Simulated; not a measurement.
## Nudged elastic band, with input and output: AlPN$_{2}$H$_{8}$O

System: AlPN$_{2}$H$_{8}$O.
Method: RKS B3LYP/6-31G*.

One setting was made poor on purpose. It belongs to a series of runs on one base structure; here: band between the two ends.

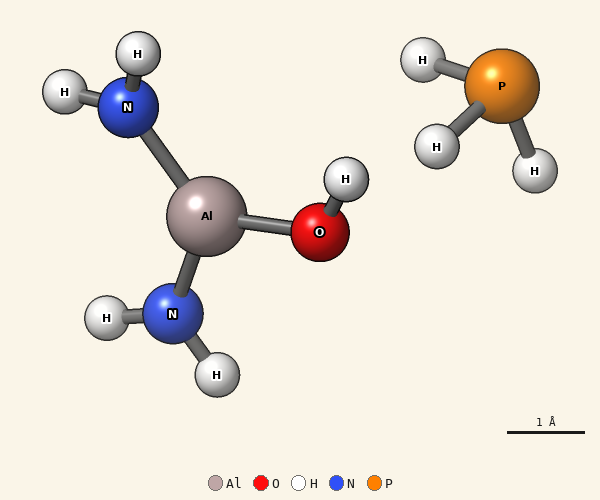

The input geometry (ball-and-stick view, seen at a tilt). Sticks mark near contacts. Bond lengths as drawn: Al–N 1.78 Å, Al–O 1.72 Å, H–N 1.01 Å, H–O 0.96 Å and H–P 1.42 Å.

Input:
```yaml
crystal:
  periodic: [false, false, false]
  atoms:
    - { symbol: Al, position_ang: [-0.008963, -0.459078, -0.187714] }
    - { symbol: O, position_ang: [-0.000303, -0.416233, 1.532438] }
    - { symbol: H, position_ang: [-0.819676, -0.299424, 2.026681] }
    - { symbol: "N", position_ang: [1.576932, -0.506688, -0.985165] }
    - { symbol: H, position_ang: [1.740059, -0.602309, -1.978307] }
    - { symbol: H, position_ang: [2.454169, -0.483817, -0.481882] }
    - { symbol: "N", position_ang: [-1.525121, -0.43206, -1.124004] }
    - { symbol: H, position_ang: [-2.457263, -0.517378, -0.740976] }
    - { symbol: H, position_ang: [-1.571445, -0.363449, -2.132569] }
    - { symbol: P, position_ang: [-0.01057, 3.520692, 2.038251] }
    - { symbol: H, position_ang: [1.393195, 3.73091, 2.155252] }
    - { symbol: H, position_ang: [-0.025815, 3.822169, 0.645858] }
    - { symbol: H, position_ang: [0.123601, 2.118065, 1.828736] }
basis:
  gaussian: { orbitals: "6-31G*" }
hamiltonian:
  xc: b3lyp
neb:
  order_check: false
  images: 5
  f_tol: 0.5
  max_iterations: 60
  final_atoms:
    - { symbol: Al, position_ang: [0.1752553, 0.70560706, 0.06845228] }
    - { symbol: O, position_ang: [-0.26012384, -0.37222734, 1.76385776] }
    - { symbol: H, position_ang: [-1.09615725, -0.60770593, 1.25202221] }
    - { symbol: "N", position_ang: [1.65119153, 0.09084228, -0.74817946] }
    - { symbol: H, position_ang: [1.73674775, -0.81831139, -1.18676918] }
    - { symbol: H, position_ang: [2.57109999, 0.48873544, -0.60574486] }
    - { symbol: "N", position_ang: [-1.45723203, -0.00874083, -0.4863713] }
    - { symbol: H, position_ang: [-1.47303728, -0.61519828, -1.30275036] }
    - { symbol: H, position_ang: [-2.25110165, 0.62161541, -0.56990544] }
    - { symbol: P, position_ang: [0.08844982, 2.91178038, 0.94332143] }
    - { symbol: H, position_ang: [1.47988301, 2.99703723, 1.25183925] }
    - { symbol: H, position_ang: [0.22677521, 3.56045908, -0.31892986] }
    - { symbol: H, position_ang: [-0.52295057, 0.1575069, 2.53575653] }
  initial_path:
    images:
      - { positions_ang: [[-0.008963, -0.459078, -0.187714], [-0.000303, -0.416233, 1.532438], [-0.819676, -0.299424, 2.026681], [1.576932, -0.506688, -0.985165], [1.740059, -0.602309, -1.978307], [2.454169, -0.483817, -0.481882], [-1.525121, -0.43206, -1.124004], [-2.457263, -0.517378, -0.740976], [-1.571445, -0.363449, -2.132569], [-0.01057, 3.520692, 2.038251], [1.393195, 3.73091, 2.155252], [-0.025815, 3.822169, 0.645858], [0.123601, 2.118065, 1.828736]] }
      - { positions_ang: [[-0.00048142, -0.30871271, -0.11684801], [-0.00475002, -0.2543791, 1.73938109], [-0.85384177, -0.27219866, 2.18051781], [1.61538081, -0.34100497, -0.96079844], [1.88676097, -0.71039838, -1.69348609], [2.34598681, -0.02041612, -0.72710793], [-1.56080044, -0.31337801, -1.06823915], [-2.40030038, -0.64541393, -0.77308743], [-1.67702393, -0.00500018, -1.96105621], [0.01727233, 3.16957906, 1.6087966], [1.13348858, 3.34248682, 2.12319046], [0.27676914, 3.61722148, 0.37970082], [0.09033931, 1.85301469, 1.86563547]] }
      - { positions_ang: [[0.00800016, -0.15834743, -0.04598202], [-0.00919704, -0.09252519, 1.94632418], [-0.88800754, -0.24497332, 2.33435461], [1.65382963, -0.17532194, -0.93643188], [2.03346294, -0.81848775, -1.40866517], [2.23780462, 0.44298476, -0.97233385], [-1.59647988, -0.19469602, -1.0124743], [-2.34333775, -0.77344986, -0.80519887], [-1.78260285, 0.35344864, -1.78954343], [0.04511465, 2.81846612, 1.17934221], [0.87378217, 2.95406364, 2.09112893], [0.57935328, 3.41227397, 0.11354365], [0.05707761, 1.58796439, 1.90253495]] }
      - { positions_ang: [[0.01648174, -0.00798214, 0.02488396], [-0.01364406, 0.06932871, 2.15326726], [-0.92217331, -0.21774798, 2.48819142], [1.69227844, -0.00963891, -0.91206532], [2.18016491, -0.92657713, -1.12384426], [2.12962243, 0.90638564, -1.21755978], [-1.63215932, -0.07601402, -0.95670945], [-2.28637513, -0.90148579, -0.8373103], [-1.88818178, 0.71189746, -1.61803064], [0.07295698, 2.46735318, 0.74988781], [0.61407575, 2.56564046, 2.05906739], [0.88193743, 3.20732645, -0.15261353], [0.02381592, 1.32291408, 1.93943442]] }
      - { positions_ang: [[0.06940626, 0.22988093, 0.03940674], [-0.09580399, -0.07785664, 2.0234641], [-0.98016796, -0.34773397, 2.07613502], [1.67858281, 0.02385482, -0.8574367], [2.03235919, -0.89048855, -1.14481923], [2.27678162, 0.76716891, -1.01362147], [-1.57385022, -0.05358962, -0.79993007], [-2.01526252, -0.80605662, -0.99245699], [-2.00915507, 0.68180344, -1.26865558], [0.07812126, 2.61549558, 0.81436568], [0.90267817, 2.70943938, 1.78999135], [0.66355002, 3.32503733, -0.20805231], [-0.15843958, 0.93444502, 2.13820846]] }
      - { positions_ang: [[0.12233078, 0.46774399, 0.05392951], [-0.17796391, -0.22504199, 1.89366093], [-1.0381626, -0.47771995, 1.66407862], [1.66488717, 0.05734855, -0.80280808], [1.88455347, -0.85439997, -1.16579421], [2.4239408, 0.62795217, -0.80968317], [-1.51554112, -0.03116523, -0.64315068], [-1.7441499, -0.71062745, -1.14760367], [-2.13012836, 0.65170942, -0.91928051], [0.08328554, 2.76363798, 0.87884356], [1.19128059, 2.85323831, 1.5209153], [0.44516262, 3.4427482, -0.26349108], [-0.34069508, 0.54597596, 2.3369825]] }
      - { positions_ang: [[0.1752553, 0.70560706, 0.06845228], [-0.26012384, -0.37222734, 1.76385776], [-1.09615725, -0.60770593, 1.25202221], [1.65119153, 0.09084228, -0.74817946], [1.73674775, -0.81831139, -1.18676918], [2.57109999, 0.48873544, -0.60574486], [-1.45723203, -0.00874083, -0.4863713], [-1.47303728, -0.61519828, -1.30275036], [-2.25110165, 0.62161541, -0.56990544], [0.08844982, 2.91178038, 0.94332143], [1.47988301, 2.99703723, 1.25183925], [0.22677521, 3.56045908, -0.31892986], [-0.52295057, 0.1575069, 2.53575653]] }
```

Machine: 2 threads of Arm Neoverse V2, 24 GiB of memory available, shared host.

Run as:
```bash
dft run input.yaml --threads 2 --pin off --max-ram 3072MiB --backend cpu --events-out ev --progress --plain --runs-dir out
```

The program's output:
```
Engine: dft, aarch64-unknown-linux-gnu
Functional definition: B3LYP
  parameter a0 = 0.2
  parameter ax = 0.72
  parameter ac = 0.81
  exchange = (1 - a0 - ax)*slater_x + ax*b88_x + a0*exact_x
  correlation = (1 - ac)*vwn_rpa_c + ac*lyp_c
1073 factors; integrals over basis functions are off by at most 4.6e-4 eV
mean field evaluation 1: about -21028.6062 eV, gradient 9.6e1 eV
mean field evaluation 2: about -21004.7195 eV, gradient 1.4e2 eV
mean field evaluation 4: about -21045.7828 eV, gradient 8.2e0 eV
mean field evaluation 8: about -21045.9231 eV, gradient 4.5e-2 eV
mean field -21045.92313263 eV, -773.4234096852 hartree, gradient 2.4e-5 eV, S^2 0.000000; 0 other end points of the search recorded, 0 dependent functions left out
the calculation of the forces begins
reference -21045.92344166 eV, -773.4234210417 hartree; 29, 29 occupied and 70, 70 virtual orbitals, 1073 factors
1073 factors; integrals over basis functions are off by at most 4.9e-4 eV
mean field evaluation 16: about -21030.4341 eV, gradient 8.9e1 eV
mean field -21045.68382426 eV, -773.4146152645 hartree, gradient 9.3e-6 eV, S^2 0.000000; 0 other end points of the search recorded, 0 dependent functions left out
[... from here on the field's lines of each further geometry are left out, up to the last ...]
NEB iter   1: max|band force component| = 1.563e1 eV/Å  barrier→ = 5.2555 eV  barrier← = 5.0162 eV  Δτ_max = 0.2000 Å  (188 SCF iters)
NEB iter   2: max|band force component| = 3.333e0 eV/Å  barrier→ = 2.3144 eV  barrier← = 2.0751 eV  Δτ_max = 0.2000 Å  (143 SCF iters)
NEB iter   3: max|band force component| = 9.774e-1 eV/Å  barrier→ = 1.5646 eV  barrier← = 1.3253 eV  Δτ_max = 0.1993 Å  (147 SCF iters)
NEB iter   4: max|band force component| = 5.311e-1 eV/Å  barrier→ = 1.3372 eV  barrier← = 1.0978 eV  Δτ_max = 0.1952 Å  (139 SCF iters)
NEB iter   5: max|band force component| = 6.847e-1 eV/Å  barrier→ = 1.1131 eV  barrier← = 0.8738 eV  CI = image 3  Δτ_max = 0.1979 Å  (136 SCF iters)
NEB iter   6: max|band force component| = 5.661e-1 eV/Å  barrier→ = 1.3104 eV  barrier← = 1.0711 eV  CI = image 3  Δτ_max = 0.2000 Å  (140 SCF iters)
NEB iter   7: max|band force component| = 5.973e-1 eV/Å  barrier→ = 1.4657 eV  barrier← = 1.2264 eV  CI = image 3  Δτ_max = 0.1001 Å  (139 SCF iters)
the calculation of the forces begins
reference -21045.61589850 eV, -773.4121190390 hartree; 29, 29 occupied and 70, 70 virtual orbitals, 1073 factors
1073 factors; integrals over basis functions are off by at most 6.4e-4 eV
mean field evaluation 448: about -21044.5149 eV, gradient 1.7e-5 eV
mean field -21044.51491550 eV, -773.3716586601 hartree, gradient 1.2e-5 eV, S^2 0.000000; 1 other end points of the search recorded, 0 dependent functions left out
the calculation of the forces begins
reference -21044.51519561 eV, -773.3716689540 hartree; 29, 29 occupied and 70, 70 virtual orbitals, 1073 factors
NEB iter   8: max|band force component| = 4.157e-1 eV/Å  barrier→ = 1.4082 eV  barrier← = 1.1689 eV  CI = image 3  Δτ_max = 0.0000 Å  (285 SCF iters)
```

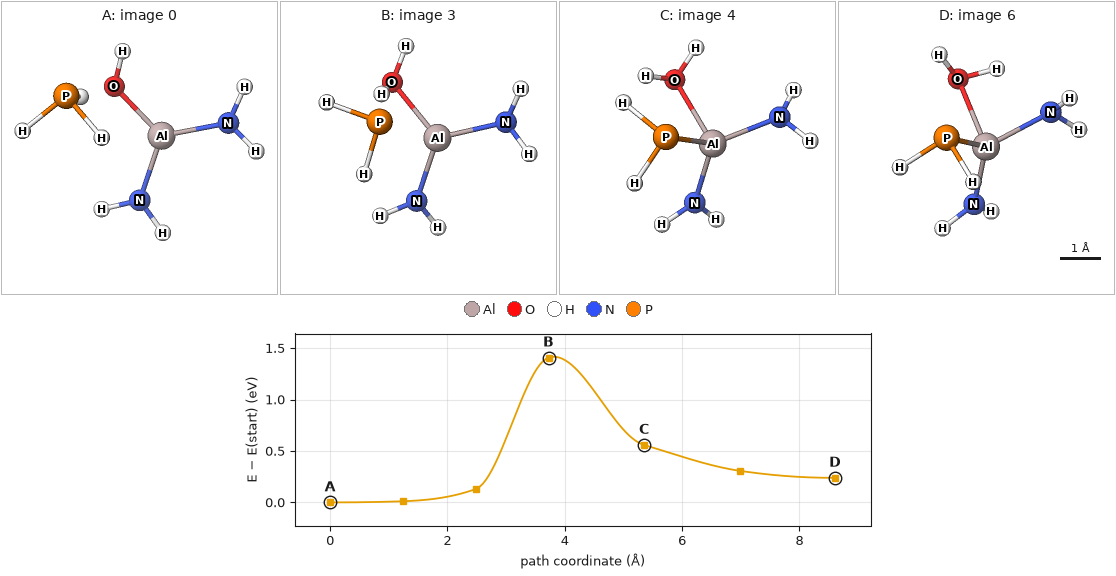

Images of the last band (counted from 0; ball-and-stick, seen at a tilt) above the energy along the path; the line is a cubic interpolation that uses the forces. The highest image is number 3, 1.408 eV above the start and 1.169 eV above the end (the climbing image); the end lies 0.239 eV above the start. The path is 8.61 Å long. The band converged in 8 iterations.

```
Total energy: -21044.51519561 eV, -773.3716689540 hartree
Atom 0 at    -0.018465     0.162363    -0.034929 Å, force     0.011765    -0.160623     0.107764 eV/Å
Atom 1 at     0.073546    -0.034959     1.808190 Å, force    -0.066782    -0.392125    -0.104945 eV/Å
Atom 2 at    -0.712664    -0.326453     2.306024 Å, force     0.041546    -0.022536    -0.105400 eV/Å
Atom 3 at     1.556420     0.030637    -0.867841 Å, force    -0.104326     0.154831     0.083209 eV/Å
Atom 4 at     1.795504    -0.557979    -1.656840 Å, force    -0.074676     0.052560     0.064906 eV/Å
Atom 5 at     2.333357     0.632058    -0.617588 Å, force     0.013463    -0.126046    -0.070518 eV/Å
Atom 6 at    -1.555178    -0.299425    -0.833077 Å, force     0.403379     0.049109    -0.024726 eV/Å
Atom 7 at    -2.490323    -0.186787    -0.461924 Å, force     0.014785    -0.003818    -0.067745 eV/Å
Atom 8 at    -1.553932    -0.194247    -1.844666 Å, force    -0.250997    -0.041549     0.091059 eV/Å
Atom 9 at    -0.157969     2.814973     0.899065 Å, force     0.112806    -0.062223    -0.020254 eV/Å
Atom 10 at     0.533493     3.071642     2.126728 Å, force    -0.045087     0.014120    -0.037199 eV/Å
Atom 11 at     1.065221     2.811114     0.164352 Å, force     0.051045     0.105091    -0.050009 eV/Å
Atom 12 at    -0.000213     1.188462     1.609105 Å, force    -0.106922     0.433210     0.133859 eV/Å
Dipole moment:    -0.125710    -0.371474     0.001054 e Å
this run last wrote the band of iteration 8 to [file]
```

The last band as extended XYZ (Å, eV, eV/Å):
```
13
Properties=species:S:1:pos:R:3:forces:R:3 image=0 energy=-21045.92313
Al   -0.0090   -0.4591   -0.1877    0.0030  -0.0010   0.0011
O    -0.0003   -0.4162    1.5324   -0.0061   0.0014  -0.0056
H    -0.8197   -0.2994    2.0267    0.0020  -0.0005   0.0065
N     1.5769   -0.5067   -0.9852   -0.0003   0.0000  -0.0024
H     1.7401   -0.6023   -1.9783    0.0007   0.0003   0.0039
H     2.4542   -0.4838   -0.4819   -0.0006   0.0003  -0.0016
N    -1.5251   -0.4321   -1.1240    0.0042  -0.0002   0.0045
H    -2.4573   -0.5174   -0.7410   -0.0029  -0.0010   0.0026
H    -1.5714   -0.3634   -2.1326   -0.0005   0.0009  -0.0092
P    -0.0106    3.5207    2.0383    0.0058   0.0024  -0.0040
H     1.3932    3.7309    2.1553   -0.0055  -0.0059   0.0002
H    -0.0258    3.8222    0.6459   -0.0033   0.0030  -0.0002
H     0.1236    2.1181    1.8287    0.0034   0.0003   0.0042
13
Properties=species:S:1:pos:R:3:forces:R:3 image=1 energy=-21045.91181
Al   -0.0371   -0.4053   -0.0828    0.0141  -0.0027  -0.0068
O    -0.0385   -0.5948    1.6294   -0.0247   0.0212  -0.0347
H    -0.8559   -0.4331    2.1158    0.0131  -0.0157   0.0185
N     1.5414   -0.2070   -0.8756   -0.1060  -0.0164   0.0802
H     1.7139   -0.3127   -1.8653    0.0561   0.0109  -0.0228
H     2.4070   -0.1057   -0.3622    0.0309  -0.0104  -0.0438
N    -1.5551   -0.3655   -1.0174    0.0434   0.0009   0.0103
H    -2.4583   -0.6797   -0.6896   -0.0253  -0.0095   0.0081
H    -1.6213   -0.0620   -1.9802   -0.0050  -0.0010  -0.0218
P     0.0113    3.4202    1.5940   -0.0082   0.0002   0.0155
H     1.3293    3.5190    2.1234    0.0104   0.0084  -0.0068
H     0.4648    3.3325    0.2473    0.0037   0.0130  -0.0069
H    -0.0326    2.0055    1.7597   -0.0025   0.0011   0.0108
13
Properties=species:S:1:pos:R:3:forces:R:3 image=2 energy=-21045.79231
Al    0.0018   -0.2880   -0.0205    0.0096  -0.0150  -0.3548
O     0.0543   -0.4817    1.6761    0.0276  -0.1462   0.3987
H    -0.7429   -0.3720    2.2084    0.0159  -0.0507  -0.0027
N     1.5245   -0.0058   -0.9060   -0.0866  -0.0837   0.1373
H     1.7113   -0.4141   -1.8161    0.1566   0.1655   0.1329
H     2.3773    0.2317   -0.4075   -0.0300  -0.1642  -0.2406
N    -1.5450   -0.2887   -0.8948   -0.0937   0.0044  -0.1191
H    -2.4661   -0.4223   -0.4964    0.0486  -0.0582  -0.0322
H    -1.6199   -0.0363   -1.8735   -0.0406   0.0141   0.0484
P    -0.0715    3.1226    1.1327    0.0911   0.2275   0.1557
H     0.8273    3.4461    2.1941   -0.0362   0.0771  -0.0610
H     0.9862    2.8461    0.2168   -0.0735  -0.0574   0.0235
H    -0.1685    1.7737    1.5834    0.0112   0.0867  -0.0862
13
Properties=species:S:1:pos:R:3:forces:R:3 image=3 energy=-21044.51491
Al   -0.0185    0.1624   -0.0349    0.0118  -0.1606   0.1078
O     0.0735   -0.0350    1.8082   -0.0668  -0.3921  -0.1049
H    -0.7127   -0.3265    2.3060    0.0415  -0.0225  -0.1054
N     1.5564    0.0306   -0.8678   -0.1043   0.1548   0.0832
H     1.7955   -0.5580   -1.6568   -0.0747   0.0526   0.0649
H     2.3334    0.6321   -0.6176    0.0135  -0.1260  -0.0705
N    -1.5552   -0.2994   -0.8331    0.4034   0.0491  -0.0247
H    -2.4903   -0.1868   -0.4619    0.0148  -0.0038  -0.0677
H    -1.5539   -0.1942   -1.8447   -0.2510  -0.0415   0.0911
P    -0.1580    2.8150    0.8991    0.1128  -0.0622  -0.0203
H     0.5335    3.0716    2.1267   -0.0451   0.0141  -0.0372
H     1.0652    2.8111    0.1644    0.0510   0.1051  -0.0500
H    -0.0002    1.1885    1.6091   -0.1069   0.4332   0.1339
13
Properties=species:S:1:pos:R:3:forces:R:3 image=4 energy=-21045.36421
Al   -0.0151    0.6316   -0.1441    0.0410   0.0551  -0.1461
O    -0.0991   -0.0781    1.7661    0.0428   0.0354  -0.0116
H    -1.0070   -0.3050    2.0307   -0.0873   0.0183   0.0226
N     1.5378    0.1369   -0.9076   -0.1305   0.0014  -0.0096
H     1.6648   -0.6617   -1.5187   -0.0373  -0.0036   0.0641
H     2.4055    0.6472   -0.8130    0.0656   0.0383  -0.0305
N    -1.6041   -0.0488   -0.7191    0.2377   0.1680   0.0490
H    -2.0639   -0.8749   -0.3660   -0.0360  -0.2001   0.0398
H    -1.8560    0.0633   -1.6952   -0.0791   0.0364   0.0112
P     0.0207    2.9503    0.5620   -0.0108  -0.0522  -0.0640
H     0.3638    2.7429    1.9479   -0.0398   0.0129  -0.0335
H     1.3789    3.1744    0.1958    0.0685   0.0283   0.0179
H     0.1424    0.7334    2.2576   -0.0349  -0.1384   0.0907
13
Properties=species:S:1:pos:R:3:forces:R:3 image=5 energy=-21045.61562
Al    0.0826    0.7051   -0.0694   -0.0239   0.0748   0.0747
O    -0.2099   -0.1772    1.7566    0.2308  -0.0947   0.0031
H    -1.1590   -0.3297    1.5317   -0.1448   0.0202  -0.0580
N     1.5850    0.1308   -0.8661   -0.0643  -0.0498  -0.0237
H     1.6730   -0.7114   -1.4213   -0.0136  -0.0181   0.0005
H     2.4921    0.5592   -0.7441    0.0734   0.0344   0.0141
N    -1.5466   -0.0783   -0.4792    0.1676   0.0207   0.1344
H    -1.5269   -1.0045   -0.8962   -0.0637  -0.0538  -0.1099
H    -2.2305    0.4724   -0.9869   -0.0772   0.0221  -0.0077
P    -0.0248    2.9846    0.6275    0.0378  -0.0439  -0.0067
H     0.8144    2.7802    1.7750   -0.0314   0.0326  -0.0603
H     1.0604    3.4172   -0.1904   -0.0049   0.0205   0.0120
H    -0.1411    0.3629    2.5593   -0.0857   0.0351   0.0276
13
Properties=species:S:1:pos:R:3:forces:R:3 image=6 energy=-21045.68382
Al    0.1753    0.7056    0.0685   -0.0006  -0.0025   0.0007
O    -0.2601   -0.3722    1.7639   -0.0043  -0.0025  -0.0074
H    -1.0962   -0.6077    1.2520    0.0047   0.0017   0.0099
N     1.6512    0.0908   -0.7482   -0.0046   0.0114   0.0064
H     1.7367   -0.8183   -1.1868    0.0020  -0.0092  -0.0039
H     2.5711    0.4887   -0.6057    0.0033  -0.0011  -0.0013
N    -1.4572   -0.0087   -0.4864    0.0004   0.0025  -0.0023
H    -1.4730   -0.6152   -1.3028    0.0010   0.0012   0.0005
H    -2.2511    0.6216   -0.5699    0.0005  -0.0013   0.0005
P     0.0885    2.9118    0.9433    0.0122   0.0030  -0.0063
H     1.4799    2.9970    1.2518   -0.0105   0.0002  -0.0053
H     0.2268    3.5605   -0.3189   -0.0014  -0.0027   0.0098
H    -0.5230    0.1575    2.5358   -0.0027  -0.0007  -0.0014
```

Key numbers:

```tsv
quantity	value
outcome	converged
highest image above the start	1.408 eV
highest image above the end	1.169 eV
wall time	2 min (CPU time 3.9 min)
peak memory	0.22 GiB
```

Notes:

A deliberately poor setting: loose force. Whether the highest image is a saddle point, and of what order, was not checked.
